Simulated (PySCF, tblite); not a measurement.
# C5H9Ga: geometry, infrared bands and NMR shifts

Aim: predict the infrared bands and NMR shifts of C5H9Ga (`C=C/[C]([GaH2])=C\C`).

Computed with tblite 0.8.0 and PySCF 2.14.0, with density-fitted response routines of our own, on a single molecule in the gas phase. Atoms count from 0, in the outputs and in this text.

### 1 The starting structure

15 atoms, charge 0, multiplicity 1; geometry from: force field or distance geometry start.

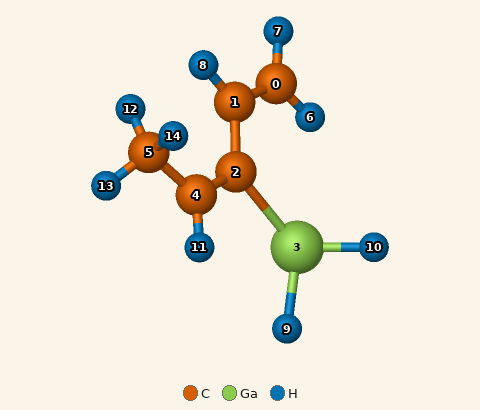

The starting geometry (carbon orange, gallium green, hydrogen blue), atoms numbered.

### 2 Optimising the geometry with GFN2-xTB

What the job is given:

```
{"job": {"kind": "relax", "xc": "GFN2-xTB", "basis": "xTB"}, "charge": 0, "multiplicity": 1}
C      0.110900     2.355300    -0.359700
C     -0.525500     1.203400    -0.223600
C      0.257600    -0.021100    -0.346900
Ga     2.339200    -0.132500    -0.781100
C     -0.295900    -1.219500    -0.213300
C     -1.727000    -1.399700     0.069100
H      1.172200     2.433400    -0.580700
H     -0.419600     3.324700    -0.262900
H     -1.575000     1.235600     0.001600
H      3.126000    -1.565600    -1.177900
H      3.426000     0.384400     0.196200
H      0.345400    -2.087700    -0.335700
H     -2.398600    -0.610800    -0.262200
H     -2.010500    -2.372700    -0.419000
H     -1.829600    -1.519200     1.168500
```

Launch:

```bash
$ OMP_NUM_THREADS=1 python probes_run.py task.json out
```

This one command runs all jobs of the session in turn.

The program printed:

```text
step      E/eV     max force
  0    -445.49663    2.098
  1    -445.64182    1.020
  2    -445.73183    0.845
  3    -445.83426    0.995
  4    -445.91609    0.917
  5    -445.96053    0.746
  6    -445.99310    0.522
  7    -446.02312    0.513
  8    -446.04115    0.434
  9    -446.05181    0.266
 10    -446.05942    0.208
 11    -446.06685    0.266
 12    -446.07349    0.234
 13    -446.07791    0.214
 14    -446.08165    0.184
 15    -446.08579    0.215
 16    -446.08930    0.161
 17    -446.09201    0.163
 18    -446.09474    0.157
 19    -446.09846    0.192
 20    -446.10375    0.238
 21    -446.10998    0.185
 22    -446.11557    0.167
 23    -446.12022    0.150
 24    -446.12434    0.167
 25    -446.12758    0.126
 26    -446.12988    0.113
 27    -446.13166    0.116
 28    -446.13348    0.110
 29    -446.13563    0.119
 30    -446.13787    0.107
 31    -446.13965    0.102
 32    -446.14090    0.078
 33    -446.14208    0.084
 34    -446.14362    0.089
 35    -446.14545    0.115
 36    -446.14722    0.115
 37    -446.14880    0.104
 38    -446.15068    0.107
 39    -446.15323    0.124
 40    -446.15609    0.129
 41    -446.15830    0.104
 42    -446.15948    0.082
 43    -446.16026    0.062
 44    -446.16111    0.071
 45    -446.16214    0.085
 46    -446.16333    0.090
 47    -446.16458    0.116
 48    -446.16581    0.129
 49    -446.16718    0.104
 50    -446.16863    0.077
 51    -446.16962    0.102
 52    -446.17074    0.106
 53    -446.17170    0.079
 54    -446.17237    0.060
 55    -446.17274    0.039
 56    -446.17296    0.037
 57    -446.17314    0.030
 58    -446.17331    0.034
 59    -446.17347    0.028
 60    -446.17360    0.034
 61    -446.17377    0.045
 62    -446.17400    0.043
 63    -446.17426    0.041
 64    -446.17445    0.039
 65    -446.17456    0.028
 66    -446.17464    0.023
 67    -446.17473    0.019
 68    -446.17484    0.029
 69    -446.17495    0.035
 70    -446.17507    0.029
 71    -446.17521    0.030
 72    -446.17539    0.034
 73    -446.17557    0.033
 74    -446.17573    0.031
 75    -446.17584    0.029
 76    -446.17597    0.034
 77    -446.17616    0.047
 78    -446.17645    0.052
 79    -446.17675    0.042
 80    -446.17695    0.033
 81    -446.17707    0.030
 82    -446.17715    0.028
 83    -446.17723    0.021
 84    -446.17732    0.025
 85    -446.17745    0.031
 86    -446.17762    0.037
 87    -446.17785    0.040
 88    -446.17810    0.032
 89    -446.17831    0.028
 90    -446.17852    0.041
 91    -446.17875    0.040
 92    -446.17906    0.046
 93    -446.17941    0.045
 94    -446.17969    0.041
 95    -446.17992    0.039
 96    -446.18025    0.042
 97    -446.18060    0.051
 98    -446.18100    0.061
 99    -446.18138    0.054
100    -446.18160    0.088
101    -446.18205    0.058
102    -446.18244    0.033
103    -446.18296    0.029
104    -446.18323    0.031
105    -446.18340    0.027
106    -446.18352    0.018
107    -446.18358    0.012
108    -446.18362    0.009
```

Relaxation path: (not every step is listed)

| step | energy from step 0 (eV) | largest force (eV/Å) |
| --- | --- | --- |
| 0 | 0.0000 | 2.0976 |
| 1 | -0.1452 | 1.0198 |
| 2 | -0.2352 | 0.8451 |
| 3 | -0.3376 | 0.9955 |
| 4 | -0.4195 | 0.9172 |
| 5 | -0.4639 | 0.7459 |
| 6 | -0.4965 | 0.5223 |
| 7 | -0.5265 | 0.5134 |
| 8 | -0.5445 | 0.4335 |
| 17 | -0.5954 | 0.1625 |
| 26 | -0.6333 | 0.1126 |
| 35 | -0.6488 | 0.1153 |
| 44 | -0.6645 | 0.0708 |
| 53 | -0.6751 | 0.0786 |
| 62 | -0.6774 | 0.0426 |
| 71 | -0.6786 | 0.0296 |
| 80 | -0.6803 | 0.0327 |
| 89 | -0.6817 | 0.0277 |
| 98 | -0.6844 | 0.0611 |
| 103 | -0.6863 | 0.0286 |
| 104 | -0.6866 | 0.0310 |
| 105 | -0.6868 | 0.0273 |
| 106 | -0.6869 | 0.0184 |
| 107 | -0.6870 | 0.0118 |
| 108 | -0.6870 | 0.0086 |

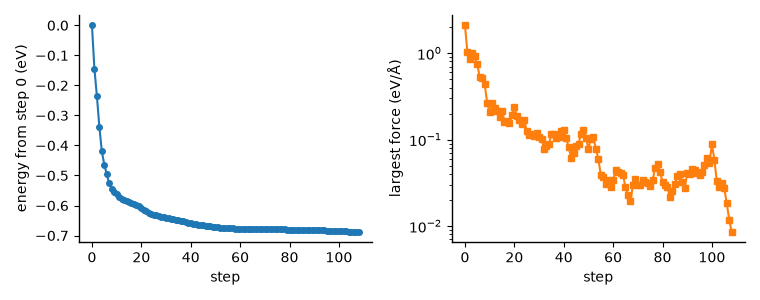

Energy and force, step by step.

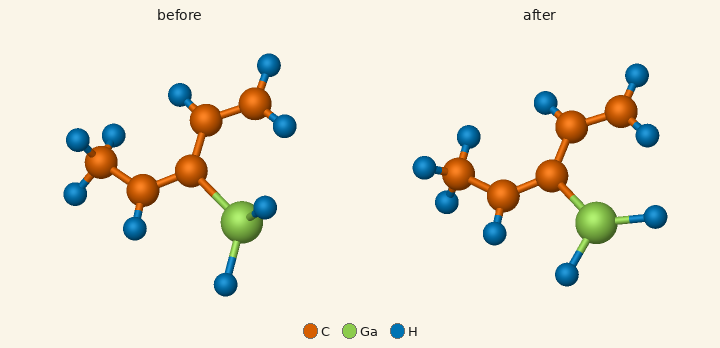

The geometry before (left) and after (right).

Distances of close pairs at the start and the end, largest changes first:

| bond | before (Å) | after (Å) | change (Å) |
| --- | --- | --- | --- |
| C2–Ga3 | 2.129 | 2.018 | -0.111 |
| Ga3–H9 | 1.682 | 1.587 | -0.095 |
| Ga3–H10 | 1.550 | 1.589 | +0.038 |
| C5–H13 | 1.125 | 1.090 | -0.035 |
| C0–H7 | 1.109 | 1.077 | -0.032 |
| C4–C5 | 1.470 | 1.492 | +0.023 |
| C5–H14 | 1.111 | 1.090 | -0.020 |
| C2–C4 | 1.327 | 1.342 | +0.015 |

The end geometry stands in the next job.

### 3 Infrared spectrum with GFN2-xTB

What the job is given:

```
{"job": {"kind": "ir", "xc": "GFN2-xTB", "basis": "xTB"}, "charge": 0, "multiplicity": 1}
C      0.257948     2.408357    -0.330717
C     -0.416774     1.270714    -0.194801
C      0.258118    -0.013154    -0.259303
Ga     2.254807    -0.164092    -0.512838
C     -0.321875    -1.219710    -0.165337
C     -1.764655    -1.554112     0.018517
H      1.332148     2.392023    -0.492985
H     -0.216545     3.374590    -0.288260
H     -1.489237     1.289213    -0.034254
H      2.778454    -1.661350    -0.562836
H      3.379031     0.948122    -0.664695
H      0.336146    -2.093447    -0.234855
H     -2.384725    -0.664205     0.076934
H     -2.109913    -2.168867    -0.812970
H     -1.897343    -2.136093     0.930834
```

The program printed:

```text
mode    cm-1     km/mol
  1      34.6      0.06
  2      91.2      0.59
  3     144.6      0.53
  4     159.0      2.64
  5     186.6      1.93
  6     188.1      1.39
  7     322.8      9.43
  8     337.0      3.28
  9     404.5     59.24
 10     429.4    206.57
 11     467.1     48.83
 12     622.5     11.40
 13     657.1      1.30
 14     721.1    409.91
 15     819.5      7.12
 16     874.0     10.28
 17     921.3      3.23
 18     976.1     18.17
 19     998.2     15.90
 20    1016.8      1.77
 21    1069.1      6.30
 22    1152.7      1.04
 23    1265.9      3.20
 24    1314.9      1.47
 25    1380.4      3.87
 26    1393.2      4.58
 27    1466.7      5.76
 28    1475.9     16.91
 29    1513.4    332.49
 30    1573.6    694.27
 31    1629.0     57.38
 32    1646.3      2.92
 33    2873.7     29.06
 34    2989.0     13.61
 35    2993.5     19.35
 36    3008.2     27.75
 37    3019.7     69.63
 38    3054.2     31.58
 39    3114.1     36.79
```

The strongest bands and the atoms that carry them (share of the mass-weighted mode):

| cm⁻¹ | km/mol | atoms |
| --- | --- | --- |
| 404 | 59.2 | H10 31 %, H9 31 %, C1 11 % |
| 429 | 206.6 | H9 45 %, H10 39 % |
| 467 | 48.8 | C1 25 %, H10 15 %, H9 15 %, H6 10 % |
| 721 | 409.9 | H10 48 %, H9 48 % |
| 1513 | 332.5 | H10 59 %, H9 36 % |
| 1574 | 694.3 | H9 60 %, H10 38 % |
| 1629 | 57.4 | C4 49 %, C2 42 % |
| 3020 | 69.6 | H8 88 % |

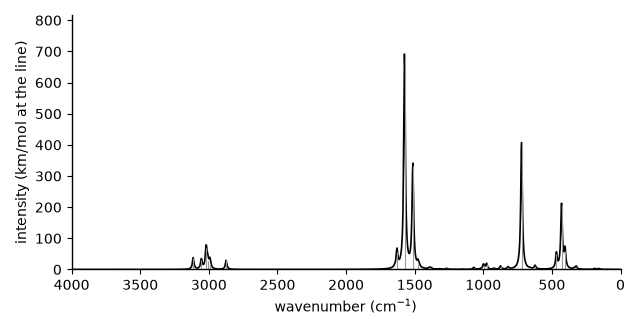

The infrared spectrum from these modes, unscaled. Lines are broadened to a width of 14 cm⁻¹ (Lorentzian).

### 4 Nuclear shieldings: PBE0/pcSseg-1

Same as in step 3 but for these lines:

```diff
@@ -1,2 +1,2 @@
-{"job": {"kind": "ir", "xc": "GFN2-xTB", "basis": "xTB"}, "charge": 0, "multiplicity": 1}
+{"job": {"kind": "nmr", "xc": "PBE0", "basis": "pcSseg-1"}, "charge": 0, "multiplicity": 1}
 C      0.257948     2.408357    -0.330717
```

Method: GIAO PBE0/pcSseg-1 NMR shielding, non-relativistic, gas phase.

The program printed:

```text
coarse grid: 55568 points
cycle   1  E = -2119.9118548650  dE = -3.124e-02  |g| = 1.002e+00  |ddm| = 3.641e+00
cycle   2  E = -2119.8522241558  dE =  5.963e-02  |g| = 1.172e+00  |ddm| = 1.233e+00
cycle   3  E = -2120.0094131394  dE = -1.572e-01  |g| = 1.097e-01  |ddm| = 8.003e-01
cycle   4  E = -2120.0106255921  dE = -1.212e-03  |g| = 7.415e-02  |ddm| = 1.539e-01
cycle   5  E = -2120.0120550902  dE = -1.429e-03  |g| = 8.957e-03  |ddm| = 6.909e-02
cycle   6  E = -2120.0120718451  dE = -1.675e-05  |g| = 3.405e-03  |ddm| = 9.222e-03
cycle   7  E = -2120.0120745081  dE = -2.663e-06  |g| = 1.064e-03  |ddm| = 3.519e-03
final grid: 117680 points
cycle   8  E = -2120.0120995755  dE =  5.907e-07  |g| = 1.865e-03  |ddm| = 3.124e-03
cycle   9  E = -2120.0120972170  dE =  2.358e-06  |g| = 3.501e-03  |ddm| = 4.816e-03
cycle  10  E = -2120.0121004963  dE = -3.279e-06  |g| = 1.029e-04  |ddm| = 3.188e-03
cycle  11  E = -2120.0121004992  dE = -2.949e-09  |g| = 2.539e-05  |ddm| = 1.446e-04
cycle  12  E = -2120.0121004994  dE = -1.464e-10  |g| = 7.131e-06  |ddm| = 2.836e-05
converged SCF energy = -2120.0121004994

GIAO shielding tensors (ppm)
atom      isotropic    diamagn.    paramagn.     s11        s22        s33       span
  0 C       56.245     255.473    -199.228    -49.030     66.067    151.698    200.729
  1 C       45.501     254.567    -209.066    -76.231     47.765    164.968    241.199
  2 C       23.273     261.269    -237.996    -55.793    -14.940    140.551    196.344
  3 Ga    1179.180    2638.100   -1458.919   1049.680   1115.277   1372.584    322.903
  4 C       30.697     256.411    -225.715    -76.741     24.590    144.241    220.981
  5 C      168.926     248.522     -79.596    148.561    175.600    182.618     34.057
  6 H       24.904      32.374      -7.470     22.534     23.233     28.947      6.413
  7 H       26.014      29.551      -3.537     23.953     24.982     29.108      5.155
  8 H       24.319      32.642      -8.322     21.709     22.386     28.863      7.153
  9 H       25.501      28.502      -3.001     21.224     21.514     33.765     12.542
 10 H       24.478      27.933      -3.455     19.788     20.426     33.221     13.433
 11 H       24.907      33.346      -8.440     20.639     23.363     30.718     10.080
 12 H       29.159      31.158      -1.999     24.322     29.700     33.455      9.133
 13 H       29.796      28.055       1.741     25.975     27.579     35.834      9.859
 14 H       29.793      28.575       1.219     25.992     27.548     35.839      9.846
```

Wall time 25 s (1 thread of Arm Neoverse V1, shared host); peak memory 0.85 GiB.

Shifts follow as δ = σ(reference) − σ, with reference shieldings (ppm) from runs at the same level and on the same kind of geometry: 1H TMS 31.72, 13C TMS 186.9. The references are single molecules in the gas phase. Atoms listed in one row are averaged.

| atoms | environment | σ (ppm) | δ (ppm) |
| --- | --- | --- | --- |
| C2 | fully substituted alkene carbon | 23.3 | 163.7 |
| C4 | alkene CH | 30.7 | 156.2 |
| C1 | alkene CH | 45.5 | 141.4 |
| C0 | terminal =CH2 carbon | 56.2 | 130.7 |
| C5 | allylic methyl carbon | 168.9 | 18.0 |
| H8 | hydrogen on an alkene CH | 24.32 | 7.40 |
| H6 | hydrogen on a terminal =CH2 carbon | 24.90 | 6.81 |
| H11 | hydrogen on an alkene CH | 24.91 | 6.81 |
| H9, H10 | hydrogen on a Ga bonded to C | 24.99 | 6.73 |
| H7 | hydrogen on a terminal =CH2 carbon | 26.01 | 5.70 |
| H12, H13, H14 | hydrogen on an allylic methyl carbon | 29.58 | 2.13 |
| Ga3 | Ga bonded to C, 2 H | 1179 | – |

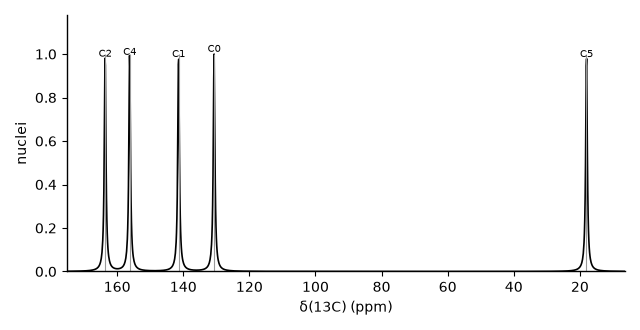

13C lines at the computed shifts, without couplings. Lines are broadened to a width of 0.58 ppm (Lorentzian).

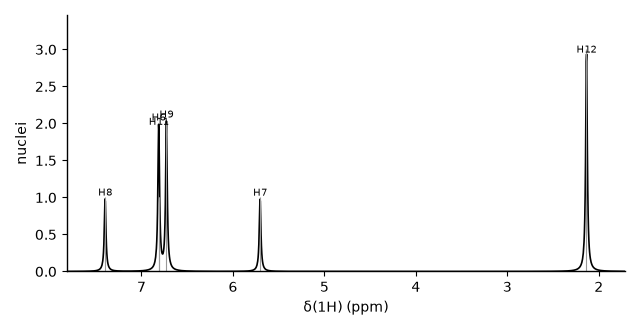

1H lines at the computed shifts, without couplings. Lines are broadened to a width of 0.02 ppm (Lorentzian).

The run also stored atomic charges by several schemes (e):

| atoms | Mulliken | IAO | Hirshfeld | ESP fit |
| --- | --- | --- | --- | --- |
| C0 | -0.17 | -0.31 | -0.10 | -0.52 |
| C1 | -0.13 | -0.13 | -0.06 | 0.01 |
| C2 | -0.54 | -0.27 | -0.13 | -0.29 |
| Ga3 | 0.58 | 0.48 | 0.41 | 0.71 |
| C4 | -0.20 | -0.10 | -0.03 | -0.04 |
| C5 | -0.18 | -0.43 | -0.11 | -0.30 |

IAO charges:

C0 -0.31; C1 -0.13; C2 -0.27; Ga3 0.48; C4 -0.10; C5 -0.43; H6 0.14; H7 0.15; H8 0.14; H9 -0.14; H10 -0.14; H11 0.14; H12 0.14; H13 0.16; H14 0.16

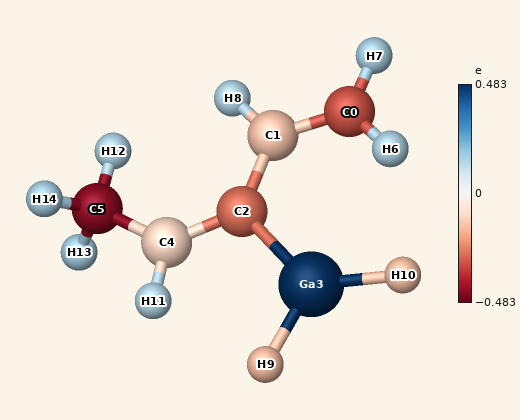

IAO charges, as colours on the atoms.

Mayer bond orders: C0–C1 1.93, C1–C2 1.06, C2–Ga3 0.76, C2–C4 1.79, C4–C5 1.07.

### 5 Outcome

```
                                                              quantity                                   value
                             strongest single infrared mode (GFN2-xTB)                   1574 cm⁻¹, 694 km/mol
                                          zero-point energy (GFN2-xTB)                           69.1 kcal/mol
                                13C shifts against TMS (PBE0/pcSseg-1)    163.7, 156.2, 141.4, 130.7, 18.0 ppm
1H shifts against TMS (PBE0/pcSseg-1, means over atoms taken as alike)  7.40, 6.81, 6.81, 6.73, 5.70, 2.13 ppm
                                      shieldings of Ga (PBE0/pcSseg-1)                          Ga3 1179.2 ppm
```

**Reading.** Relaxing lowered the energy by 0.687 eV in 108 steps; the close pair that moved most is C2–Ga3, from 2.129 to 2.018 Å. All 39 modes are real, so the xTB geometry is a minimum. The strongest single mode, at 1574 cm⁻¹, moves mainly H9 and H10. GFN2-xTB is a fitted tight-binding method: band positions and strengths are rough. Its intensities can rank the bands wrongly. At PBE0/pcSseg-1: The widest tensor belongs to Ga3: span 323 ppm, with a paramagnetic part of -1459 ppm. Spin-orbit coupling is left out, which matters for shieldings and couplings at and beside the heavy atoms.
